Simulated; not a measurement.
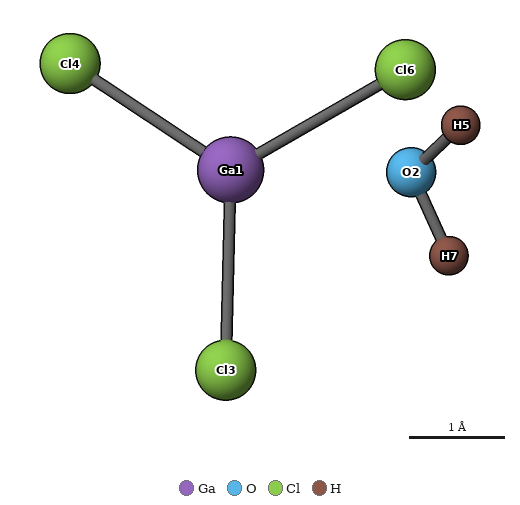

Figure 1. The input geometry (ball-and-stick view, seen at a tilt; atoms are numbered from 1 in the order of the input). Sticks mark near contacts. Bond lengths as drawn: Cl–Ga 2.12 to 2.21 Å and H–O 0.96 to 0.97 Å.

GaH₂Cl₃O: geometry relaxation

System: GaH₂Cl₃O.
Method: RKS PBE0-D4/def2-SVP.

It belongs to a series of runs on one base structure; here: end point B relaxed. Figures and captions count atoms from 1; the log counts them from 0 in places.

Input
```yaml
crystal:
  periodic: [false, false, false]
  atoms:
    - { symbol: Ga, position_ang: [-1.049259, -0.845581, 0.134348] }
    - { symbol: O, position_ang: [1.13816, 1.352173, -0.494525] }
    - { symbol: Cl, position_ang: [-0.073699, -2.414922, -0.909665] }
    - { symbol: Cl, position_ang: [-2.871487, 0.003234, -0.525921] }
    - { symbol: H, position_ang: [1.160846, 1.304249, 0.472349] }
    - { symbol: Cl, position_ang: [-0.217753, -0.246528, 2.090974] }
    - { symbol: H, position_ang: [1.913292, 0.847276, -0.767561] }
basis:
  gaussian: { orbitals: def2-SVP }
hamiltonian:
  xc: pbe0
  dispersion: d4
relax:
  f_tol: 0.03
  max_steps: 50
output:
  orbitals: {}
```

Hardware: 2 threads of Intel Xeon @ 2.90GHz (Ice Lake), 16 GiB of memory available, shared host.

Run as:
```bash
dft run input.yaml --threads 2 --pin off --max-ram 3072MiB --backend cpu --events-out ev --progress --plain --runs-dir out
```

Log
```
The last accepted step is kept in [file] (removed where the run ends without a failure and the disk answers)
Engine: dft, x86_64-unknown-linux-gnu
Functional definition: PBE0
  parameter a = 0.25
  parameter kappa = 0.804
  parameter beta = 0.06672455060314922
  exchange = (1 - a)*pbe_x(kappa = kappa, mu = beta*pi^2/3) + a*exact_x
  correlation = pbe_c(beta = beta)
1089 factors; integrals over basis functions are off by at most 6.0e-4 eV
mean field evaluation 1: about -91984.5459 eV, gradient 5.0e1 eV
mean field evaluation 2: about -91977.4283 eV, gradient 7.9e1 eV
mean field evaluation 4: about -91988.9034 eV, gradient 2.6e0 eV
mean field evaluation 8: about -91988.9169 eV, gradient 3.1e-2 eV
mean field -91988.91690493 eV, -3380.5303439289 hartree, gradient 1.6e-5 eV, S^2 0.000000; 0 other end points of the search recorded, 0 dependent functions left out
the calculation of the forces begins
reference -91988.91693220 eV, -3380.5303449312 hartree; 46, 46 occupied and 64, 64 virtual orbitals, 1089 factors
relax step   1: F+E_penalty+E_count = -91989.10211364 eV  Δ(F+E_penalty+E_count) = +0.000e0 eV  max|allowed force component| = 7.992e-1 eV/Å  Δτ_max = 0.0000 Å  (24 SCF iters, accepted)
these checks for a lower state are left out or cut short: starts, cluster_reference, orbital_swaps, neighbouring_geometries, increment
1089 factors; integrals over basis functions are off by at most 6.9e-4 eV
mean field evaluation 16: about -91988.7164 eV, gradient 1.1e1 eV
mean field -91989.06226818 eV, -3380.5356859297 hartree, gradient 1.0e-5 eV, S^2 0.000000; 0 other end points of the search recorded, 0 dependent functions left out
the calculation of the forces begins
reference -91989.06229564 eV, -3380.5356869388 hartree; 46, 46 occupied and 64, 64 virtual orbitals, 1089 factors
relax step   2: F+E_penalty+E_count = -91989.25405830 eV  Δ(F+E_penalty+E_count) = -1.519e-1 eV  max|allowed force component| = 9.505e-1 eV/Å  Δτ_max = 0.1954 Å  (27 SCF iters, accepted)
these checks for a lower state are left out or cut short: starts, cluster_reference, orbital_swaps, neighbouring_geometries, increment
1089 factors; integrals over basis functions are off by at most 6.8e-4 eV
mean field -91989.27091646 eV, -3380.5433536127 hartree, gradient 9.7e-6 eV, S^2 0.000000; 0 other end points of the search recorded, 0 dependent functions left out
the calculation of the forces begins
reference -91989.27094395 eV, -3380.5433546227 hartree; 46, 46 occupied and 64, 64 virtual orbitals, 1089 factors
relax step   3: F+E_penalty+E_count = -91989.46776049 eV  Δ(F+E_penalty+E_count) = -2.137e-1 eV  max|allowed force component| = 9.299e-1 eV/Å  Δτ_max = 0.1950 Å  (27 SCF iters, accepted)
these checks for a lower state are left out or cut short: starts, cluster_reference, orbital_swaps, neighbouring_geometries, increment
1089 factors; integrals over basis functions are off by at most 6.0e-4 eV
mean field evaluation 32: about -91989.5205 eV, gradient 2.7e-1 eV
mean field -91989.52108120 eV, -3380.5525469974 hartree, gradient 2.6e-5 eV, S^2 0.000000; 0 other end points of the search recorded, 0 dependent functions left out
the calculation of the forces begins
reference -91989.52110851 eV, -3380.5525480008 hartree; 46, 46 occupied and 64, 64 virtual orbitals, 1089 factors
relax step   4: F+E_penalty+E_count = -91989.72366824 eV  Δ(F+E_penalty+E_count) = -2.559e-1 eV  max|allowed force component| = 4.195e-1 eV/Å  Δτ_max = 0.1986 Å  (27 SCF iters, accepted)
these checks for a lower state are left out or cut short: starts, cluster_reference, orbital_swaps, neighbouring_geometries, increment
1089 factors; integrals over basis functions are off by at most 4.3e-4 eV
mean field -91989.59625671 eV, -3380.5553096463 hartree, gradient 1.7e-5 eV, S^2 0.000000; 0 other end points of the search recorded, 0 dependent functions left out
the calculation of the forces begins
reference -91989.59628374 eV, -3380.5553106395 hartree; 46, 46 occupied and 64, 64 virtual orbitals, 1089 factors
relax step   5: F+E_penalty+E_count = -91989.80442284 eV  Δ(F+E_penalty+E_count) = -8.075e-2 eV  max|allowed force component| = 1.230e0 eV/Å  Δτ_max = 0.1973 Å  (27 SCF iters, accepted)
these checks for a lower state are left out or cut short: starts, cluster_reference, orbital_swaps, neighbouring_geometries, increment
1089 factors; integrals over basis functions are off by at most 4.1e-4 eV
mean field -91989.65491282 eV, -3380.5574652187 hartree, gradient 1.1e-5 eV, S^2 0.000000; 0 other end points of the search recorded, 0 dependent functions left out
the calculation of the forces begins
reference -91989.65493957 eV, -3380.5574662017 hartree; 46, 46 occupied and 64, 64 virtual orbitals, 1089 factors
relax step   6: F+E_penalty+E_count = -91989.86247361 eV  Δ(F+E_penalty+E_count) = -5.805e-2 eV  max|allowed force component| = 4.123e-1 eV/Å  Δτ_max = 0.1999 Å  (26 SCF iters, accepted)
these checks for a lower state are left out or cut short: starts, cluster_reference, orbital_swaps, neighbouring_geometries, increment
1089 factors; integrals over basis functions are off by at most 4.3e-4 eV
mean field -91989.63662456 eV, -3380.5567931373 hartree, gradient 5.9e-6 eV, S^2 0.000000; 0 other end points of the search recorded, 0 dependent functions left out
the calculation of the forces begins
reference -91989.63665144 eV, -3380.5567941252 hartree; 46, 46 occupied and 64, 64 virtual orbitals, 1089 factors
relax step   7: F+E_penalty+E_count = -91989.84296223 eV  Δ(F+E_penalty+E_count) = +1.951e-2 eV  max|allowed force component| = 4.362e-1 eV/Å  Δτ_max = 0.1852 Å  (27 SCF iters, rejected (line search))
these checks for a lower state are left out or cut short: starts, cluster_reference, orbital_swaps, neighbouring_geometries, increment
1089 factors; integrals over basis functions are off by at most 4.3e-4 eV
mean field evaluation 64: about -91989.6836 eV, gradient 5.4e-6 eV
mean field -91989.68356929 eV, -3380.5585183246 hartree, gradient 5.4e-6 eV, S^2 0.000000; 0 other end points of the search recorded, 0 dependent functions left out
the calculation of the forces begins
reference -91989.68359605 eV, -3380.5585193077 hartree; 46, 46 occupied and 64, 64 virtual orbitals, 1089 factors
relax step   8: F+E_penalty+E_count = -91989.89080573 eV  Δ(F+E_penalty+E_count) = -2.833e-2 eV  max|allowed force component| = 1.318e-1 eV/Å  Δτ_max = 0.0926 Å  (26 SCF iters, accepted)
these checks for a lower state are left out or cut short: starts, cluster_reference, orbital_swaps, neighbouring_geometries, increment
1089 factors; integrals over basis functions are off by at most 4.5e-4 eV
mean field -91989.68753510 eV, -3380.5586640653 hartree, gradient 1.6e-5 eV, S^2 0.000000; 0 other end points of the search recorded, 0 dependent functions left out
the calculation of the forces begins
reference -91989.68756180 eV, -3380.5586650465 hartree; 46, 46 occupied and 64, 64 virtual orbitals, 1089 factors
relax step   9: F+E_penalty+E_count = -91989.89477220 eV  Δ(F+E_penalty+E_count) = -3.966e-3 eV  max|allowed force component| = 2.788e-2 eV/Å  Δτ_max = 0.0738 Å  (25 SCF iters, accepted)
```

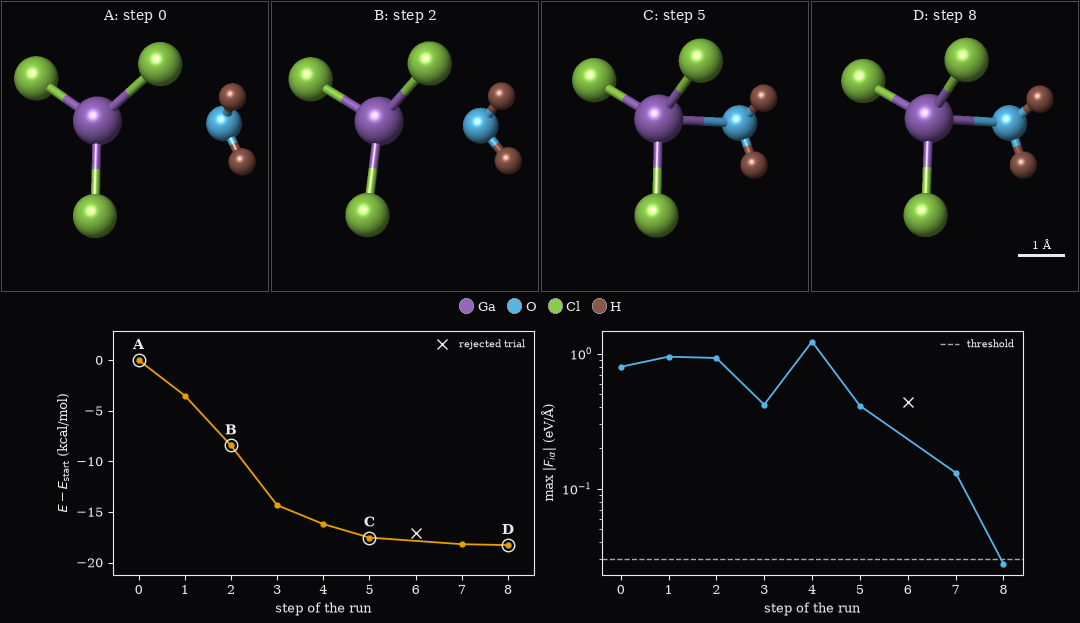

Figure 2. Frames of the relaxation (ball-and-stick view, seen at a tilt) above the curves, on which the letters mark them (the first geometry is step 0 here and step 1 in the log).

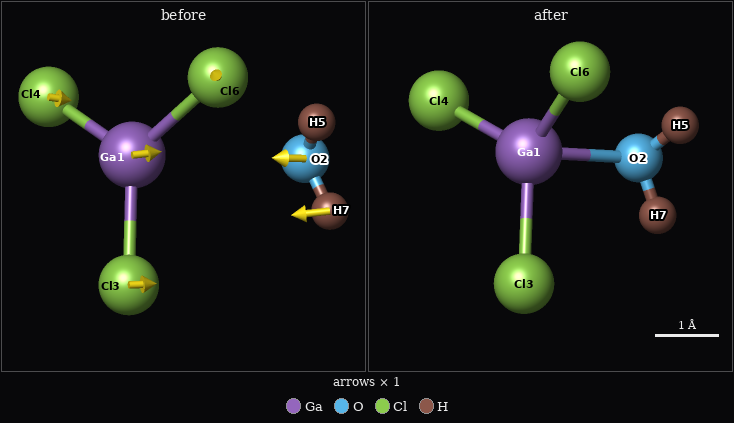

Figure 3. Before (left) and after (right) the relaxation, at one scale (ball-and-stick view, seen at a tilt). The yellow arrows give the displacements, at true length. The largest move after the best rigid fit is that of H7, 0.63 Å. By element the largest moves are H 0.63 Å, O 0.60 Å, Ga 0.50 Å, Cl 0.47 Å. Among the contacts that change: Ga1–O2 3.164 → 2.072 Å, Ga1–Cl6 2.209 → 2.160 Å, Ga1–Cl3 2.122 → 2.159 Å, Ga1–Cl4 2.116 → 2.138 Å. New bonds form: Ga1–O2 (3.16 → 2.07 Å). Among the angles that change: Cl3–Ga1–Cl4 122.6° → 118.5°, H5–O2–H7 103.8° → 107.0°. After 8 geometry steps the energy has fallen by 18.3 kcal/mol. The largest force component goes from 0.8 to 0.028 eV/Å. The line search rejected the trial step at point 6 (counted from 0) and went back. (Atoms are counted from 1 in the order of the input.)

```
1089 factors; integrals over basis functions are off by at most 4.5e-4 eV
mean field -91989.68753510 eV, -3380.5586640653 hartree, gradient 1.6e-5 eV, S^2 0.000000; 1 other end points of the search recorded, 0 dependent functions left out
the calculation of the forces begins
reference -91989.68756180 eV, -3380.5586650465 hartree; 46, 46 occupied and 64, 64 virtual orbitals, 1089 factors
Total energy: -91989.89479890 eV, -3380.5662808694 hartree
Atom 0 at    -0.684938    -0.496079     0.148111 Å, force    -0.027878    -0.003525    -0.000907 eV/Å
Atom 1 at     0.708510     0.937946    -0.395956 Å, force     0.000287    -0.003353     0.003916 eV/Å
Atom 2 at     0.282763    -2.114231    -0.903270 Å, force     0.006368     0.013844    -0.000572 eV/Å
Atom 3 at    -2.547282     0.238833    -0.601287 Å, force     0.008118    -0.006648     0.004578 eV/Å
Atom 4 at     1.135692     1.255564     0.415112 Å, force     0.005107     0.002115     0.007412 eV/Å
Atom 5 at    -0.290622    -0.329611     2.265118 Å, force     0.004380     0.006234    -0.008275 eV/Å
Atom 6 at     1.395978     0.507479    -0.927829 Å, force     0.003618    -0.008667    -0.006151 eV/Å
Dipole moment:     0.817886     0.509602    -0.135119 e Å
```

Trajectory as extended XYZ (Å, eV, eV/Å), 9 frames, from step=1 to step=9
```
7
Properties=species:S:1:pos:R:3:forces:R:3 step=1 energy=-91989.10211
Ga   -1.0493   -0.8456    0.1343    0.7056   0.6000   0.7199
O     1.1382    1.3522   -0.4945   -0.3421  -0.3559   0.1339
Cl   -0.0737   -2.4149   -0.9097   -0.0063   0.0181   0.0062
Cl   -2.8715    0.0032   -0.5259    0.0009  -0.0084   0.0035
H     1.1608    1.3042    0.4723    0.0325   0.0271  -0.0759
Cl   -0.2178   -0.2465    2.0910   -0.3812  -0.2826  -0.7992
H     1.9133    0.8473   -0.7676   -0.0093   0.0018   0.0116
7
Properties=species:S:1:pos:R:3:forces:R:3 step=2 energy=-91989.25406
Ga   -0.9828   -0.7757    0.1241    0.5903   0.4840   0.1044
O     1.0178    1.1987   -0.4818    0.8264  -0.5241   0.9363
Cl   -0.0518   -2.3804   -0.9103    0.0204  -0.0302  -0.0298
Cl   -2.8356    0.0227   -0.5250   -0.0032   0.0337  -0.0193
H     1.1693    1.3162    0.4885   -0.3757  -0.0703  -0.9505
Cl   -0.2136   -0.2386    2.0677   -0.1486  -0.1080  -0.0684
H     1.8969    0.8570   -0.7633   -0.9095   0.2150   0.0273
7
Properties=species:S:1:pos:R:3:forces:R:3 step=3 energy=-91989.46776
Ga   -0.8469   -0.6442    0.0762    0.4896   0.3025   0.0615
O     0.9318    1.0859   -0.4608    0.7280  -0.3494   0.9299
Cl   -0.0404   -2.3575   -0.9091    0.1077   0.0792  -0.0371
Cl   -2.7770    0.0324   -0.5210    0.1192   0.1417  -0.0588
H     1.1363    1.3046    0.4816   -0.5208  -0.1535  -0.7603
Cl   -0.2313   -0.2524    2.1089   -0.0238   0.0030  -0.0343
H     1.8277    0.8310   -0.7759   -0.9000  -0.0234  -0.1008
7
Properties=species:S:1:pos:R:3:forces:R:3 step=4 energy=-91989.72367
Ga   -0.6995   -0.5180    0.0338    0.1018  -0.0562   0.2238
O     0.8221    0.9837   -0.4213    0.2824  -0.1347   0.3299
Cl    0.0139   -2.3126   -0.9155    0.1499   0.2275   0.0066
Cl   -2.6832    0.0795   -0.5335    0.2869   0.1720  -0.0513
H     1.0695    1.2566    0.4829   -0.4060   0.0096  -0.0034
Cl   -0.2135   -0.2368    2.1442    0.0046   0.0183  -0.1816
H     1.6909    0.7476   -0.7905   -0.4195  -0.2366  -0.3240
7
Properties=species:S:1:pos:R:3:forces:R:3 step=5 energy=-91989.80442
Ga   -0.6337   -0.4859    0.0643   -0.6915  -0.6536   0.2077
O     0.7027    0.8908   -0.3935    1.2296   0.7485   0.0291
Cl    0.1448   -2.2286   -0.9241    0.1105   0.0264  -0.0086
Cl   -2.5631    0.1999   -0.5715    0.0965   0.0632  -0.0187
H     0.9990    1.2110    0.4853   -0.2927  -0.0237  -0.1622
Cl   -0.1838   -0.2246    2.1767   -0.0030  -0.0305   0.0923
H     1.5341    0.6373   -0.8372   -0.4493  -0.1303  -0.1397
7
Properties=species:S:1:pos:R:3:forces:R:3 step=6 energy=-91989.86247
Ga   -0.6885   -0.5017    0.1306    0.0263   0.1282  -0.1645
O     0.6996    0.9722   -0.4350    0.1569  -0.4123   0.2038
Cl    0.3057   -2.1113   -0.9067   -0.0379  -0.0005   0.0308
Cl   -2.5415    0.2694   -0.5974   -0.0308  -0.0712   0.0283
H     1.0214    1.1510    0.4701    0.1593   0.1266  -0.2426
Cl   -0.2122   -0.2685    2.2334   -0.0163  -0.0092  -0.0661
H     1.4158    0.4889   -0.8950   -0.2575   0.2384   0.2101
7
Properties=species:S:1:pos:R:3:forces:R:3 step=7 energy=-91989.84296 accepted=F
Ga   -0.6854   -0.4935    0.0672    0.0435  -0.0394   0.4362
O     0.7416    0.9723   -0.3476   -0.0621  -0.1217  -0.3935
Cl    0.1807   -2.2282   -0.8625    0.0923   0.1295  -0.1297
Cl   -2.5988    0.1771   -0.5954    0.0296   0.1034  -0.1100
H     1.1732    1.2571    0.4721   -0.1193  -0.0860   0.1710
Cl   -0.2502   -0.2999    2.1820   -0.0382  -0.0011   0.1015
H     1.4390    0.6150   -0.9157    0.0542   0.0152  -0.0756
7
Properties=species:S:1:pos:R:3:forces:R:3 step=8 energy=-91989.89081
Ga   -0.6848   -0.4955    0.1291   -0.0089   0.0094  -0.0189
O     0.7091    0.9528   -0.4076    0.0259  -0.0851   0.1318
Cl    0.2727   -2.1295   -0.9052   -0.0010   0.0347   0.0119
Cl   -2.5555    0.2369   -0.5979    0.0039  -0.0114   0.0036
H     1.0912    1.2086    0.4506    0.0197   0.0260  -0.1124
Cl   -0.2505   -0.2922    2.2410   -0.0056  -0.0012  -0.0353
H     1.4178    0.5188   -0.9101   -0.0340   0.0277   0.0194
7
Properties=species:S:1:pos:R:3:forces:R:3 step=9 energy=-91989.89477
Ga   -0.6849   -0.4961    0.1481   -0.0279  -0.0035  -0.0009
O     0.7085    0.9379   -0.3960    0.0003  -0.0034   0.0039
Cl    0.2828   -2.1142   -0.9033    0.0064   0.0138  -0.0006
Cl   -2.5473    0.2388   -0.6013    0.0081  -0.0066   0.0046
H     1.1357    1.2556    0.4151    0.0051   0.0021   0.0074
Cl   -0.2906   -0.3296    2.2651    0.0044   0.0062  -0.0083
H     1.3960    0.5075   -0.9278    0.0036  -0.0087  -0.0062
```

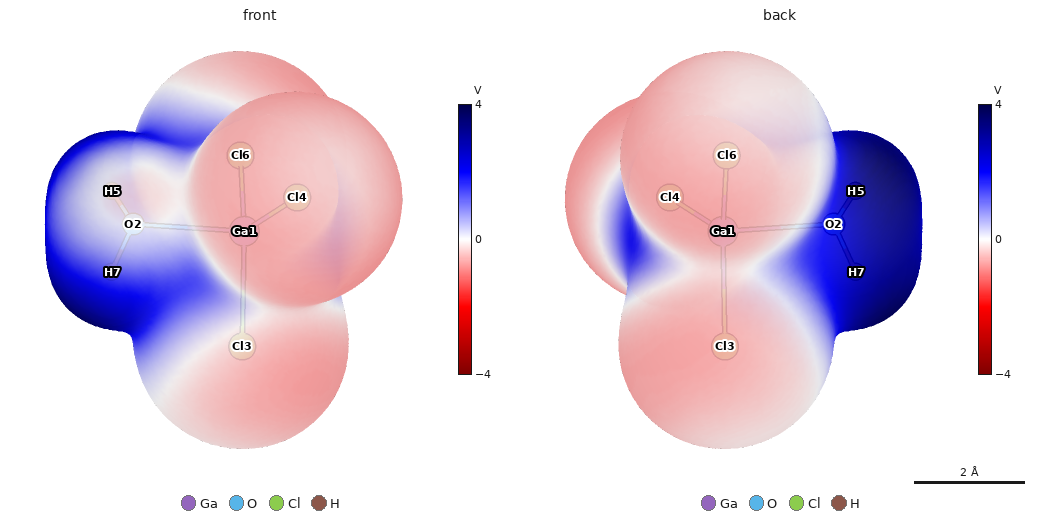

Figure 4. The molecular electrostatic potential painted on the density surface at 0.002 e/bohr³, seen at a tilt and from behind; the colour scale runs from red (negative) to blue (positive). A positive charge is drawn to the negative regions and a negative charge to the positive ones.

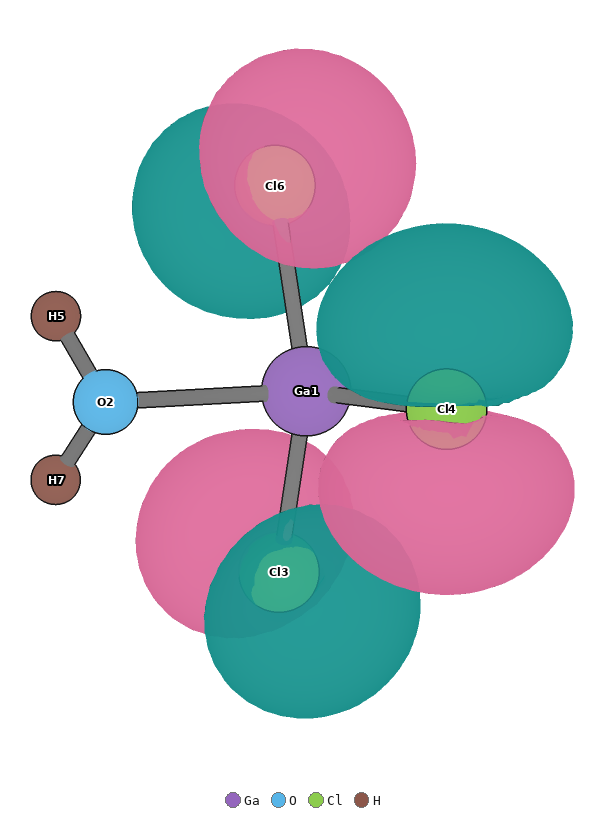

Figure 5. The HOMO at ±0.08 Å⁻³ᐟ² (teal and pink are the two phases), seen face on. Its energy is −8.68 eV.

Summary

| quantity | value |
| --- | --- |
| outcome | converged |
| total energy | −91989.8948 eV |
| mean-field energy | −91989.6876 eV |
| largest force (length of the vector) at the end | 0.028 eV/Å |
| wall time | 25 s (CPU time 48 s) |
| peak memory | 0.31 GiB |
